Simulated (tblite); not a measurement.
## Run report: C₈H₂₀O₆Si₁₀, frequency calculation

- system: C₈H₂₀O₆Si₁₀
- method: GFN2-xTB harmonic vibrations, gas phase (tblite 0.8.0)

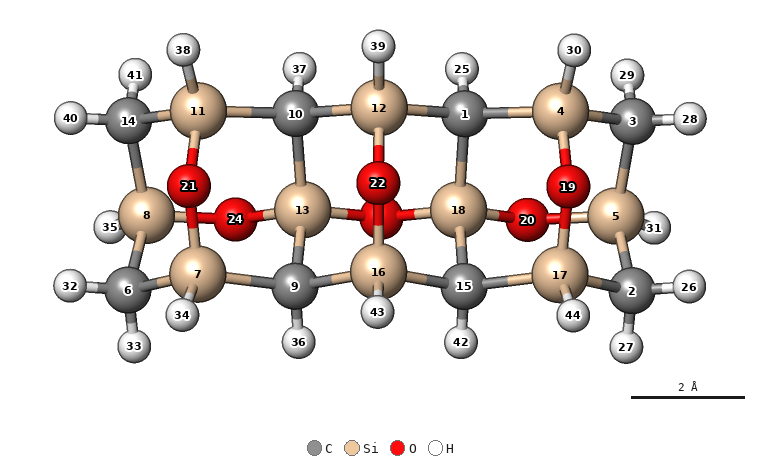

*The structure as given in the input (ball-and-stick view, seen at a tilt; atoms are numbered from 1 in the order of the input).*

Bond lengths as drawn: C–H 1.09 Å, C–Si 1.89 to 1.91 Å, H–Si 1.46 to 1.47 Å and O–Si 1.62 to 1.64 Å.

Input:
```
{"job": {"kind": "ir", "xc": "GFN2-xTB", "basis": "xTB"}, "charge": 0, "multiplicity": 1}
C      0.136501    -2.156448    -0.036240
C     -0.489318    -2.084445     4.235070
C     -0.489596    -4.233880     2.085236
Si     0.940145    -3.305666     1.233589
Si    -1.589717    -2.941215     2.942442
C     -0.490830     4.235939    -2.084970
Si     0.939587     3.306632    -1.233970
Si    -1.590952     2.941988    -2.941484
C      0.136348     2.156951     0.036742
C      0.136580    -0.036749    -2.156794
Si     0.939151     1.233917    -3.306634
Si     1.292613    -1.041322    -1.040879
Si    -0.949012     0.976936    -0.977063
C     -0.491077     2.085300    -4.235615
C      0.136950     0.036850     2.156978
Si     1.293013     1.041261     1.041234
Si     0.940156    -1.233109     3.306408
Si    -0.948535    -0.976355     0.977123
O      1.648952    -2.377466     2.378070
O     -2.036899    -1.830800     1.831413
O      1.648923     2.378311    -2.378514
O      2.000378     0.000422    -0.000451
O     -1.800446     0.000242     0.000278
O     -2.038600     1.831040    -1.830675
H     -0.471655    -2.751534    -0.716945
H     -0.109539    -2.814367     4.945138
H     -1.060516    -1.359825     4.809038
H     -0.110161    -4.944590     2.814639
H     -1.060606    -4.808705     1.361192
H      2.053998    -4.132807     0.766386
H     -2.894492    -3.408272     3.409341
H     -0.110586     4.945528    -2.815657
H     -1.062421     4.809065    -1.359434
H      2.053846     4.133995    -0.766652
H     -2.895955     3.409018    -3.408506
H     -0.472125     2.752467     0.717171
H     -0.472488    -0.716877    -2.751818
H      2.053173     0.766582    -4.133829
H      2.439205    -1.685470    -1.686223
H     -0.110726     2.815817    -4.945332
H     -1.062508     1.359697    -4.808786
H     -0.471677     0.717504     2.751679
H      2.439846     1.686523     1.685488
H      2.054174    -0.765695     4.133030
```

The first line tells a small driver script what to run in tblite; the rest is the geometry in Å.

Machine: 2 CPU threads, shared host.

Launched with:
```bash
OMP_NUM_THREADS=2 python <driver script> task.json out
```

What the program printed:
```
mode    cm-1     km/mol
  1      55.4      0.00
  2      78.2      0.07
  3      82.8      0.10
  4     116.8      0.08
  5     132.5      0.00
  6     143.7      7.14
  7     144.1      1.16
  8     162.7      0.06
  9     180.0      3.15
 10     180.9      0.00
 11     191.5      0.29
 12     192.5      0.00
 13     204.1      0.32
 14     207.9      0.95
 15     214.0     17.40
 16     232.1     36.24
 17     236.6      3.75
 18     238.1      4.31
 19     254.5      0.00
 20     258.4     47.18
 21     274.6     25.36
 22     294.9      4.88
 23     300.0    105.41
 24     308.5     18.14
 25     313.2      0.01
 26     316.4      2.01
 27     323.4      9.74
 28     323.9     12.89
 29     326.6      0.01
 30     347.5      3.48
 31     395.3     53.51
 32     399.6      2.87
 33     421.4     59.04
 34     421.9      0.01
 35     537.0      0.48
 36     542.2     98.44
 37     551.2      1.00
 38     554.2    563.49
 39     558.8     25.32
 40     562.2      5.63
 41     567.6      0.00
 42     572.4      0.16
 43     574.3     15.99
 44     585.0      9.96
 45     585.8      0.01
 46     590.0     34.77
 47     590.7      2.64
 48     596.7     18.31
 49     597.2      0.14
 50     610.3     99.94
 51     621.1      9.15
 52     622.6     56.50
 53     637.2      0.01
 54     651.7      2.05
 55     654.1      0.83
 56     658.3      1.87
 57     687.0     37.45
 58     694.7     21.91
 59     700.3      0.03
 60     714.4      0.75
 61     718.8     52.74
 62     734.7     12.78
 63     740.5    192.52
 64     745.5      6.76
 65     747.8    228.98
 66     760.9      0.05
 67     773.0     21.83
 68     780.5    366.13
 69     782.9     18.13
 70     785.1    205.50
 71     788.7     26.13
 72     808.1    107.69
 73     812.4      0.45
 74     815.2      1.95
 75     821.1    332.27
 76     837.3      0.04
 77     850.9   1230.98
 78     852.4      0.10
 79     872.5    817.30
 80     888.3      6.65
 81     928.0     39.71
 82     936.8   1366.50
 83     936.9     41.75
 84     951.2      9.31
 85     954.2    142.08
 86     963.5    193.89
 87     967.2     37.61
 88     969.7    547.33
 89     975.9      0.27
 90     977.0    126.73
 91     985.6     13.05
 92     996.6    586.27
 93     997.2     53.89
 94    1019.5    239.11
 95    1056.0      0.02
 96    1070.5   1162.76
 97    1077.2     93.97
 98    1086.3     27.49
 99    1087.7      0.06
100    1089.8    148.74
101    1102.3     39.92
102    1102.9    378.02
103    1449.9      3.71
104    1450.8      4.05
105    1454.9      3.64
106    1455.7      3.76
107    2239.8      8.19
108    2241.5      5.97
109    2252.7     88.78
110    2254.9    108.24
111    2259.0    764.17
112    2264.5   1682.41
113    2270.0    214.67
114    2272.5    197.26
115    2948.1      2.13
116    2951.1     14.48
117    2951.6      6.81
118    2956.0     45.63
119    3003.4     12.93
120    3005.9     47.63
121    3006.9     14.80
122    3009.4     48.34
123    3011.5     30.11
124    3013.1     19.64
125    3016.0     24.26
126    3017.8     19.19
```

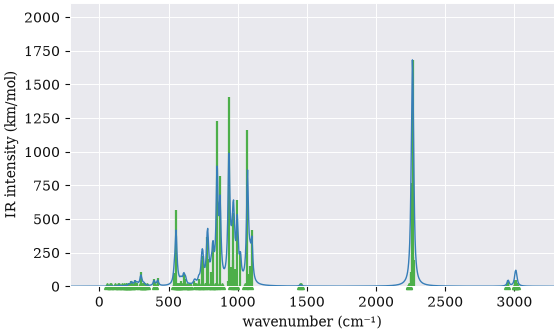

*Harmonic infrared spectrum, unscaled: sticks (degenerate modes added up, dark ones marked on the axis) with a Lorentzian envelope of 16 cm⁻¹ full width, scaled to the tallest stick.*

126 modes from 55 to 3018 cm⁻¹, none imaginary. The strongest line is at 2264 cm⁻¹ (1682 km/mol).

Summary:

| quantity | value |
| --- | --- |
| outcome | converged |
| total energy | −1896.1960 eV |
| zero-point energy | 174.4030 kcal/mol |
| wall time | 24 s (CPU time 33 s) |
| peak memory | 0.16 GiB |

Hardware used: 2 threads of Arm Neoverse N1. The machine was shared with other jobs.
